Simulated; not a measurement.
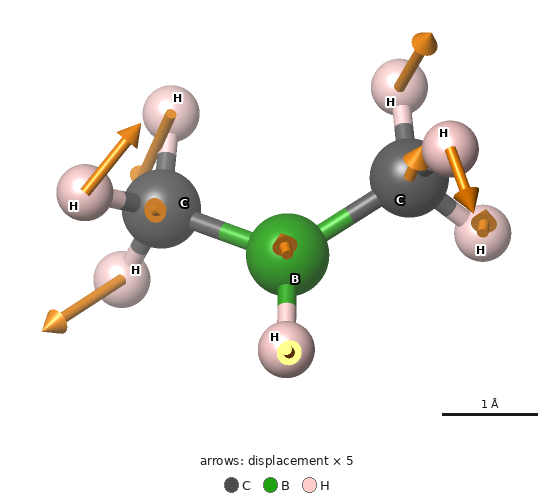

This is a relaxation of C2H7B (coarse preliminary run). The starting structure is drawn; orange arrows show the displacements, magnified 5 times. The two geometries are superimposed by the best rigid fit.

The picture is a ball-and-stick view, seen at a tilt.

The start comes from a force field.

Method: RKS PBE-D4/def2-SVP.

Input file:
```yaml
crystal:
  periodic: [false, false, false]
  atoms:
    - {symbol: C, position_ang: [-0.917200, 0.784100, -0.571100]}
    - {symbol: B, position_ang: [0.088600, -0.357400, -0.496000]}
    - {symbol: C, position_ang: [0.863100, -0.649900, 0.830400]}
    - {symbol: H, position_ang: [-1.887200, 0.423000, -0.842600]}
    - {symbol: H, position_ang: [-0.651100, 1.534700, -1.391100]}
    - {symbol: H, position_ang: [-1.033800, 1.381900, 0.384300]}
    - {symbol: H, position_ang: [0.312400, -1.026200, -1.442300]}
    - {symbol: H, position_ang: [0.713800, -1.667600, 1.175800]}
    - {symbol: H, position_ang: [0.608900, 0.079900, 1.684000]}
    - {symbol: H, position_ang: [1.985700, -0.553700, 0.671500]}
basis:
  gaussian: {orbitals: def2-SVP}
hamiltonian: {xc: pbe, dispersion: d4}
relax: {f_tol: 0.03, max_steps: 200}
```

Q: Which element moves most?

A: Hydrogen: up to 0.27 Å, against 0.10 Å for carbon.

Q: What did the optimiser do to the structure, and how much energy did it gain?

A: The energy falls by 4.34 kcal/mol in 10 accepted moves (13 points after the start). The largest force component goes from 2.4 to 0.023 eV/Å. The line search rejected the trial steps at points 6, 8, 11 of the run, counted from 0. The forces were under the threshold at step 5 (counted from 0), but the run went on from there. The largest move after the best rigid fit is that of H9, 0.27 Å. By element the largest moves are H 0.27 Å, C 0.10 Å, B 0.07 Å. Some distances before and after: C1–H4 1.070 → 1.117 Å, B2–H7 1.180 → 1.226 Å, C1–B2 1.523 → 1.567 Å, C3–H9 1.151 → 1.109 Å. Bond angles that change, for instance: B2–C3–H10 110.8° → 105.0°, C1–B2–C3 120.6° → 124.9°, B2–C1–H4 111.0° → 106.9°. The run took roughly 27 core-seconds on a shared host.
